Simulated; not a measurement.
# How the smearing shapes the phonons of LaSb (Fm-3m)

Wanted: frequencies of LaSb (Fm-3m) solved wavevector by wavevector at several smearings.

Calculated with an electronic-structure code; DFT PBEsol, scalar-relativistic, plane waves, PAW.

### Step 1. The structure

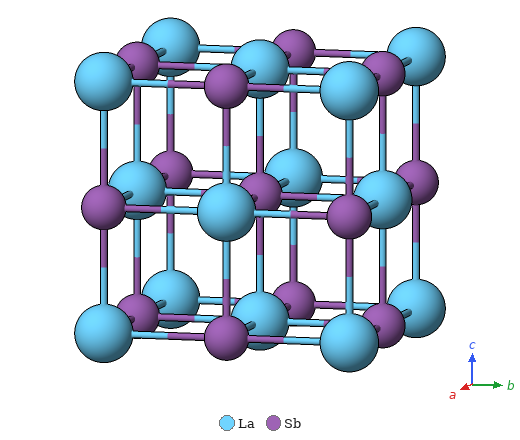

Start, viewed slightly off an axis; lanthanum blue, antimony purple. This picture shows the conventional cell, with its axes. Some periodic images of atoms are drawn too.

### Step 2. Relaxation

Lattice constant and positions set the bands and the force constants, so the cell is relaxed first.

File input.yaml:

```yaml
crystal:
  lattice:
    - [0.0, 3.245, 3.245]
    - [3.245, 0.0, 3.245]
    - [3.245, 3.245, 0.0]
  atoms:
    - { symbol: La, position: [0.0, 0.0, 0.0] }
    - { symbol: Sb, position: [0.5, 0.5, 0.5] }
kpoints:
  mp_grid: { grid: [8, 8, 8] }
hamiltonian:
  xc: pbesol
scf:
  occupations: { method: gaussian, width: 0.1 }
output:
  forces: true
  stress: true
  eigenvalues: true
relax:
  adjacent_minimum: "off"
  f_tol: 0.005
  max_steps: 80
  cell: { stress_tol: 0.05 }
```

The run is started by

```console
dft run input.yaml --threads 4 --pin off --max-ram 8192MiB --backend cpu --events-out ev --progress --plain --runs-dir out
```

Numbers of over 12 decimals in the logs are rounded to 6 here.

Log:

```text
[the first part of the log is left out]
  E_xc         = -276.106536
  E_vxc        = -244.272005  (∫ρ·V_xc dr)
  E_paw        = -9830.122165  (= ΣΔE_a)
  E_vpaw       = -562.275301  (= ΣTr[D̂ρ^β])
  E_aug_tail   = -0.000002  (compensation charges beyond the density's cutoff)
  E_ewald      = -2171.182688
  E_core_change = 0.501366  (= ΣΔE_core)
  E_smearing   = -0.001655  (= −TS)
  E_closure    = -0.000000  (closes the sum)
  Σ components = -12571.871399   (vs F -12571.871399, Δ=0.00e0)
--- Forces (eV/Å), atoms counted from 1 ---
  atom   1  La    -0.00000000     0.00000000    -0.00000000
  atom   2  Sb     0.00000000    -0.00000000     0.00000000
  max |Σ_I F_I| component: 2.45e-29 eV/Å
--- Stress (GPa, compression-positive) ---
       -0.018489      -0.000000      -0.000000
       -0.000000      -0.018489      -0.000000
       -0.000000      -0.000000      -0.018489
  P = ⅓ Tr σ = -0.0185 GPa (-0.185 kbar)
--- Band table (eV; the first three rows and the last of 29) ---
  k-point 0: bands = ["-22.7070", "-17.8915", "-17.8915", "-17.8613", "-17.8613", "-17.8613", "-6.3117", "-6.3117", "-6.3117", "0.7069", "9.9364", "9.9364", "9.9364", "10.9804", "10.9804", "10.9804", "11.6802"]
  k-point 1: bands = ["-22.7040", "-17.8918", "-17.8918", "-17.8611", "-17.8610", "-17.8610", "-6.3706", "-6.3124", "-6.3124", "0.8816", "9.1328", "9.4420", "9.4420", "11.0384", "11.1623", "11.1623", "11.8282"]
  k-point 2: bands = ["-22.6968", "-17.8926", "-17.8926", "-17.8609", "-17.8604", "-17.8604", "-6.5064", "-6.3142", "-6.3142", "1.3306", "7.8578", "8.7192", "8.7192", "11.1357", "11.5144", "11.5144", "11.9599"]
  k-point 28: bands = ["-22.6838", "-17.8921", "-17.8842", "-17.8601", "-17.8601", "-17.8579", "-6.4989", "-6.4989", "-6.4328", "1.5989", "7.9366", "8.3233", "8.3233", "11.4435", "11.4435", "11.9124", "11.9124"]
--- Relaxed structure (3 steps of the walk, 3 accepted, 1 SCFs on fresh bases) ---
  F+E_penalty+E_count = -12571.87139938 eV   max|allowed force component| = 1.315e-29 eV/Å   (the final SCF, on the basis selected at the relaxed cell)
  cell:  # Å, volume = 67.1781 Å³
    - [0, 3.226506, 3.226506]
    - [3.226506, 0, 3.226506]
    - [3.226506, 3.226506, 0]
  atoms:
    - { symbol: La, position: [0, 0, 0] }
    - { symbol: Sb, position: [0.5, 0.5, 0.5] }
```

Elapsed: 2.8 s, on 4 threads of Arm Neoverse V2, shared host; peak memory 0.39 GiB.

Relaxation path:

| step | energy less that of the first step (eV) | largest force component (eV/Å) | pressure (GPa) | volume (Å³) |
| --- | --- | --- | --- | --- |
| 1 | 0.0000 | 0.0000 | -0.96 | 68.34 |
| 2 | -0.0022 | 0.0000 | 0.68 | 66.38 |
| 3 | -0.0037 | 0.0000 | -0.02 | 67.18 |
| 4 | -0.0036 | 0.0000 | -0.02 | 67.18 |

The log counts 1 steps on a newly chosen plane-wave basis, not all of them marked here; energy and pressure can jump at such steps.

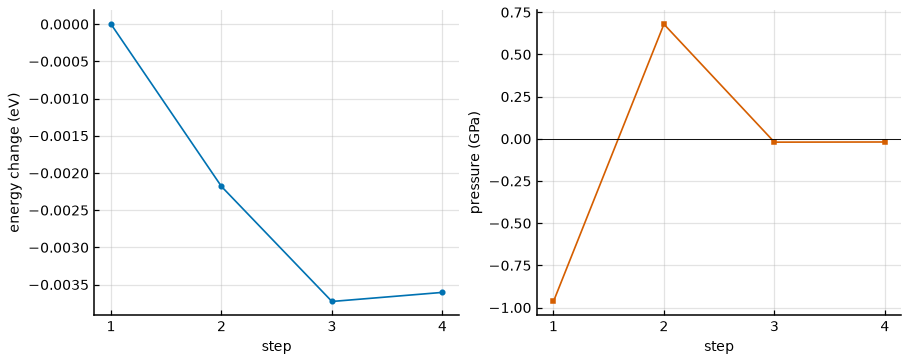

Energy and pressure along the relaxation.

| conventional cell, symmetrised | before | after | change |
| --- | --- | --- | --- |
| a (Å) | 6.490 | 6.453 | -0.6 % |
| b (Å) | 6.490 | 6.453 | -0.6 % |
| c (Å) | 6.490 | 6.453 | -0.6 % |
| volume (Å³/atom) | 34.17 | 33.59 | -1.7 % |

Final coordinates:

```xyz
2
Lattice="0.0000 3.2265 3.2265 3.2265 0.0000 3.2265 3.2265 3.2265 0.0000" Properties=species:S:1:pos:R:3 pbc="T T T"
La    0.0000    0.0000    0.0000
Sb    3.2265    3.2265    3.2265
```

Numbers from this step:

* pressure: -0.01849 GPa
* volume per atom: 33.59 Å³
* metallic on mesh: yes
* gap on the k-mesh: 0 eV

The largest force is now zero by symmetry and the largest stress component 0.018 GPa, small enough for phonons.

### Step 3. Phonons along a line: Fermi–Dirac smearing of 0.1 eV

Each wavevector is solved by itself, so no interpolation smooths a dip of the branch.

File input.yaml:

```yaml
crystal:
  lattice:
    - [0.0, 3.226506195, 3.226506195]
    - [3.226506195, 0.0, 3.226506195]
    - [3.226506195, 3.226506195, 0.0]
  atoms:
    - { symbol: La, position: [0.0, 0.0, 0.0] }
    - { symbol: Sb, position: [0.5, 0.5, 0.5] }
kpoints:
  mp_grid: { grid: [16, 16, 16] }
hamiltonian:
  xc: pbesol
scf:
  occupations: { method: fermi_dirac, width: 0.1 }
output:
  eigenvalues: true
phonons:
  method: dfpt
  qpoints:
    - [0, 0, 0]
    - [0.0625, 0.0, 0.0625]
    - [0.1875, 0.0, 0.1875]
    - [0.3125, 0.0, 0.3125]
    - [0.4375, 0.0, 0.4375]
```

Log:

```text
[...]
Crystal: 2 atoms, lattice volume = 67.178 Å³
Basis set: ecut = 420 eV, 1363 PW (Γ), exchange–correlation on 64×64×64 points (8 copies of the dense FFT grid, shifted against one another)
Bands: 17, of which v1, the nominal top of the filled ones, is band 13 counted from 1 (12 counted from 0)
Symmetry: 48 space group operations
k-points: 145 of 4096
[...]
SCF iter   1: F=—  HF=-12571.878537 eV  |F-HF|=—  |Δ(HF+E_count)|=         —  Δρ=2.15e-3  dr2=3.13e-3  ethr=1.77e-3  ⟨swp⟩=4.8  Hψ=10596  notcnv=0
[...]
SCF iter   9: F=-12571.876489 eV  HF=-12571.876489 eV  |F-HF|=1.82e-12  |Δ(HF+E_count)|=  9.09e-11  Δρ=1.17e-7  dr2=8.01e-12  ethr=1.00e-12  ⟨swp⟩=5.3  Hψ=14094  notcnv=0
SCF 1 converged in 9 iterations: F = -12571.876489 eV  dr2 = 8.01e-12
[...]
NSCF: frozen V_eff on 145 k-points
WARN: eigensolver did not converge in 14 slots of this pass, the one above among them; of largest residual over every band (k=11): 1 band(s) unlocked (lowest unlocked band 16, counted from 0; max residual 1.32e-3 eV among the unlocked bands, 1.32e-3 eV over every band); of lowest unlocked band (k=4): band 16
[...]
DFPT response loops at q = (0, 0, 0) (fractional): preconditioner auto → Kerker (q_TF=auto, 2.329 Å⁻¹) (partly filled bands, converged f_vac=0.000); β = 1.00, the filter's whole step (`scf.mixing.beta` (0.50) is not read by the response loops under this deck's `scf.mixing.preconditioner`; to damp them name `kerker` or `kerker_dos`, under which they read `scf.mixing.beta`, and type it under 1.00, their step now; both keys bind the ground state too); Broyden in place of MSR1
[...]
SCF converged after 9 iterations
Free energy (F): -12571.876489 eV
[...]
Internal energy: -12571.865005 eV  (E = F + TS)
E sigma→0 (E₀):  -12571.870747 eV
Entropy (-TS):   -0.011484 eV (-5.742 meV/atom)
Fermi energy:    9.745680 eV
[...]
--- Band table (eV; the first three rows and the last of 145) ---
  k-point 0: bands = [... 9 lower, 0.7056, 9.9360, 9.9360, 9.9360, 10.9809, 10.9809, 10.9809, 11.6825]
  k-point 1: bands = [... 9 lower, 0.7505, 9.6868, 9.7817, 9.7817, 11.0105, 11.0346, 11.0346, 11.7309]
  k-point 2: bands = [... 9 lower, 0.8803, 9.1323, 9.4415, 9.4415, 11.0392, 11.1628, 11.1628, 11.8305]
  k-point 144: bands = [... 9 lower, 1.5974, 7.9360, 8.3229, 8.3229, 11.4450, 11.4450, 11.9149, 11.9149]
--- Phonons (Γ-DFPT): 2 representative perturbations + reference (Σ response iterations 6) ---
  ASR residual: 2.006e-4 → 0.000e0 eV/Å²; symmetrization residual: 2.197e-6 eV/Å²
  ASR residual per site (eV/Å²): 2.01e-4 9.62e-6
  Γ frequencies (cm⁻¹): 0.00 0.00 0.00 126.71 126.71 126.71
  non-analytic LO–TO correction: not included (Born effective charges unavailable; polar crystals: no LO–TO splitting at Γ)
--- Phonons (arbitrary-q DFPT): 5 explicit q-points ---
  q = [0, 0, 0] (of the zone-centre solve; hermiticity 1.15e-6, symmetrization 9.68e-12): -0.00 0.00 0.00 126.71 126.71 126.71
  q = [0.0625, 0, 0.0625] (4 solved perturbations in 3616 linear systems a pass and spin channel, the states on 1160 of 4096 k-point pairs; hermiticity 1.43e-6, symmetrization 1.64e-11): 10.61 10.61 30.03 127.34 127.34 129.75
[...]
sum rule: each row above includes the acoustic sum rule's correction from the zone centre's row sums; it moved no ω² by more than (0.63 cm⁻¹)²
```

It took 6.8 min on 4 threads; peak memory 3.5 GiB.

The column dr2 measures how far the density is from self-consistency, as an energy; F and HF (Harris–Foulkes) agree once it is small.

Each wavevector solved by linear response. The frequency by |q| along the line:

| \|q\| along the line (Å⁻¹) | mode 1 = mode 2 (cm⁻¹) | mode 3 (cm⁻¹) | mode 4 (cm⁻¹) | mode 5 (cm⁻¹) | mode 6 (cm⁻¹) |
| --- | --- | --- | --- | --- | --- |
| 0.000 | 0 | 0 | 127 | 127 | 127 |
| 0.122 | 10.6 | 30.0 | 127 | 127 | 130 |
| 0.365 | 30.1 | 82.2 | 130 | 130 | 137 |
| 0.609 | 46.4 | 113 | 117 | 130 | 130 |
| 0.852 | 56.7 | 82.5 | 128 | 128 | 135 |

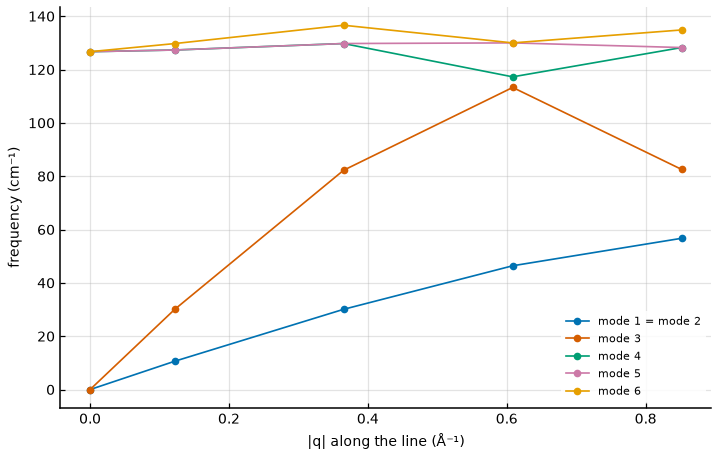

Frequency against |q| along the line.

### Step 4. Wavevectors along a line: Fermi–Dirac smearing of 0.25 eV

The smearing blurs the Fermi surface that screens the phonons; a Fermi–Dirac width is an electronic temperature.

input.yaml, as its differences from that of step 3:

```diff
@@ -13,3 +13,3 @@
 scf:
-  occupations: { method: fermi_dirac, width: 0.1 }
+  occupations: { method: fermi_dirac, width: 0.25 }
 output:
```

Wider smearing eases the sum over k-points of a metal but moves the result away from its zero-temperature value.

Log:

```text
band count auto-derived: 19 (N_el = 26.0; filled up to band 13; 17 by the electrons, moments and atoms)
[...]
Crystal: 2 atoms, lattice volume = 67.178 Å³
Basis set: ecut = 420 eV, 1363 PW (Γ), exchange–correlation on 64×64×64 points (8 copies of the dense FFT grid, shifted against one another)
Bands: 19, of which v1, the nominal top of the filled ones, is band 13 counted from 1 (12 counted from 0)
Symmetry: 48 space group operations
k-points: 145 of 4096
[...]
SCF iter   1: F=—  HF=-12571.925738 eV  |F-HF|=—  |Δ(HF+E_count)|=         —  Δρ=2.26e-3  dr2=3.72e-3  ethr=1.77e-3  ⟨swp⟩=5.1  Hψ=27306  notcnv=0
automatic band count: the SCF goes on with 25 bands, as 19 were too few: they end inside the smearing window of the response
[...]
SCF iter   2: F=—  HF=-12571.923756 eV  |F-HF|=—  |Δ(HF+E_count)|=   1.98e-3  Δρ=1.52e-3  dr2=1.92e-3  ethr=1.43e-5  ⟨swp⟩=2.0  Hψ=6339  notcnv=0
[...]
SCF iter  10: F=-12571.923475 eV  HF=-12571.923475 eV  |F-HF|=3.64e-12  |Δ(HF+E_count)|=  2.91e-11  Δρ=2.00e-8  dr2=1.93e-13  ethr=1.00e-12  ⟨swp⟩=6.0  Hψ=13562  notcnv=0
SCF 1 converged in 10 iterations: F = -12571.923475 eV  dr2 = 1.93e-13
[...]
SCF converged after 10 iterations
Free energy (F): -12571.923475 eV
[...]
Internal energy: -12571.775457 eV  (E = F + TS)
E sigma→0 (E₀):  -12571.849466 eV
Entropy (-TS):   -0.148019 eV (-74.009 meV/atom)
Fermi energy:    9.823189 eV
[...]
--- Band table (eV; the first three rows and the last of 145) ---
  k-point 0: bands = [... 9 lower, 0.6881, 9.9321, 9.9321, 9.9321, 10.9874, 10.9874, 10.9874, 11.7184, ... 8 higher]
  k-point 1: bands = [... 9 lower, 0.7330, 9.6817, 9.7770, 9.7770, 11.0192, 11.0418, 11.0418, 11.7665, ... 8 higher]
  k-point 2: bands = [... 9 lower, 0.8629, 9.1258, 9.4358, 9.4358, 11.0508, 11.1717, 11.1717, 11.8664, ... 8 higher]
  k-point 144: bands = [... 9 lower, 1.5779, 7.9281, 8.3171, 8.3171, 11.4677, 11.4677, 11.9532, 11.9532, ... 8 higher]
[...]
ASR residual: 1.368e-4 → 0.000e0 eV/Å²; symmetrization residual: 6.800e-6 eV/Å²
  ASR residual per site (eV/Å²): 1.37e-4 4.55e-6
  Γ frequencies (cm⁻¹): 0.00 0.00 0.00 131.73 131.73 131.73
[...]
--- Phonons (arbitrary-q DFPT): 5 explicit q-points ---
[...]
```

Wall time 9.2 min (4 threads); peak memory 4.6 GiB; 36 min of CPU time.

Each wavevector solved by linear response. Frequency against |q| along the line:

| \|q\| along the line (Å⁻¹) | mode 1 = mode 2 (cm⁻¹) | mode 3 (cm⁻¹) | mode 4 (cm⁻¹) | mode 5 (cm⁻¹) | mode 6 (cm⁻¹) |
| --- | --- | --- | --- | --- | --- |
| 0.000 | 0 | 0 | 132 | 132 | 132 |
| 0.122 | 10.2 | 29.9 | 132 | 132 | 132 |
| 0.365 | 29.0 | 82.0 | 129 | 133 | 133 |
| 0.609 | 44.7 | 109 | 117 | 134 | 134 |
| 0.852 | 54.4 | 79.2 | 133 | 133 | 135 |

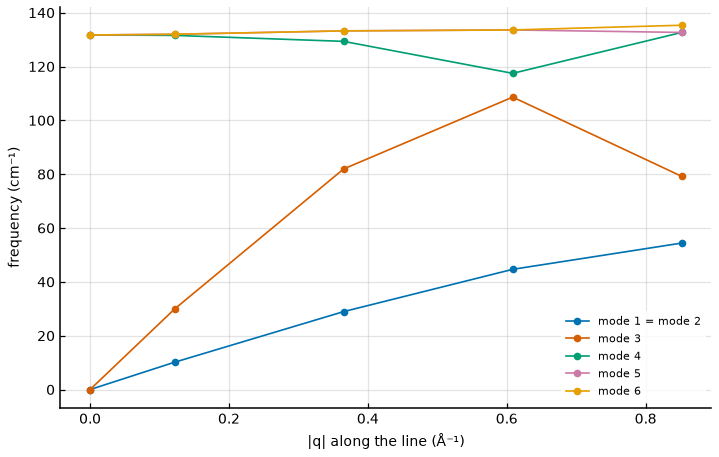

Frequency against |q| along the line.

Against step 3 (now smearing width 0.25 eV), the free energy moves by -23.5 meV an atom.

### Step 5. Wavevectors along a line: Fermi–Dirac smearing of 0.04 eV

The smearing blurs the Fermi surface that screens the phonons; a Fermi–Dirac width is an electronic temperature.

input.yaml, as its differences from that of step 4:

```diff
@@ -13,3 +13,3 @@
 scf:
-  occupations: { method: fermi_dirac, width: 0.25 }
+  occupations: { method: fermi_dirac, width: 0.04 }
 output:
```

Narrower smearing comes nearer the zero-temperature value but asks more of the mesh.

Log:

```text
[...]
Crystal: 2 atoms, lattice volume = 67.178 Å³
Basis set: ecut = 420 eV, 1363 PW (Γ), exchange–correlation on 64×64×64 points (8 copies of the dense FFT grid, shifted against one another)
Bands: 17, of which v1, the nominal top of the filled ones, is band 13 counted from 1 (12 counted from 0)
Symmetry: 48 space group operations
k-points: 145 of 4096
[...]
SCF iter   1: F=—  HF=-12571.874341 eV  |F-HF|=—  |Δ(HF+E_count)|=         —  Δρ=2.14e-3  dr2=3.11e-3  ethr=1.77e-3  ⟨swp⟩=5.5  Hψ=11252  notcnv=0
[...]
SCF iter  10: F=-12571.872191 eV  HF=-12571.872191 eV  |F-HF|=1.82e-12  |Δ(HF+E_count)|=  5.46e-12  Δρ=1.00e-8  dr2=4.20e-14  ethr=1.00e-12  ⟨swp⟩=6.1  Hψ=11605  notcnv=0
the search or the solves at the SCF's close seem to have found levels that the self-consistency loop had missed (the run counts 1). By its estimate they hold under 1e-12 electrons; where the run keeps them, the occupations were computed again with them
SCF 1 converged in 10 iterations: F = -12571.872191 eV  dr2 = 4.20e-14
[...]
SCF converged after 10 iterations
Free energy (F): -12571.872191 eV
[...]
Internal energy: -12571.870687 eV  (E = F + TS)
E sigma→0 (E₀):  -12571.871439 eV
Entropy (-TS):   -0.001504 eV (-0.752 meV/atom)
Fermi energy:    9.737377 eV
[...]
--- Band table (eV; the first three rows and the last of 145) ---
  k-point 0: bands = [... 9 lower, 0.7081, 9.9376, 9.9376, 9.9376, 10.9805, 10.9805, 10.9805, 11.6817]
  k-point 1: bands = [... 9 lower, 0.7530, 9.6882, 9.7831, 9.7831, 11.0103, 11.0343, 11.0343, 11.7301]
  k-point 2: bands = [... 9 lower, 0.8828, 9.1337, 9.4429, 9.4429, 11.0389, 11.1625, 11.1625, 11.8297]
  k-point 144: bands = [... 9 lower, 1.6003, 7.9373, 8.3239, 8.3239, 11.4447, 11.4447, 11.9143, 11.9143]
[...]
ASR residual: 1.791e-5 → 0.000e0 eV/Å²; symmetrization residual: 1.447e-6 eV/Å²
  ASR residual per site (eV/Å²): 1.79e-5 6.13e-6
  Γ frequencies (cm⁻¹): 0.00 0.00 0.00 125.34 125.34 125.34
[...]
--- Phonons (arbitrary-q DFPT): 5 explicit q-points ---
[...]
```

Run time: 6.7 min. Hardware: 4 threads; peak memory 3.5 GiB; 26 min of CPU time.

[end of part 1 of 2]

[Logs are printed without paths, hosts, clocks, repeated set-up lines and the standing remarks that a program may print on its own settings, such as how far it seeks lower states.]

[Hosts, paths, dates, database ids (printed as entryN), source tags and the programs' standing remarks are cut or masked in the printed files.]
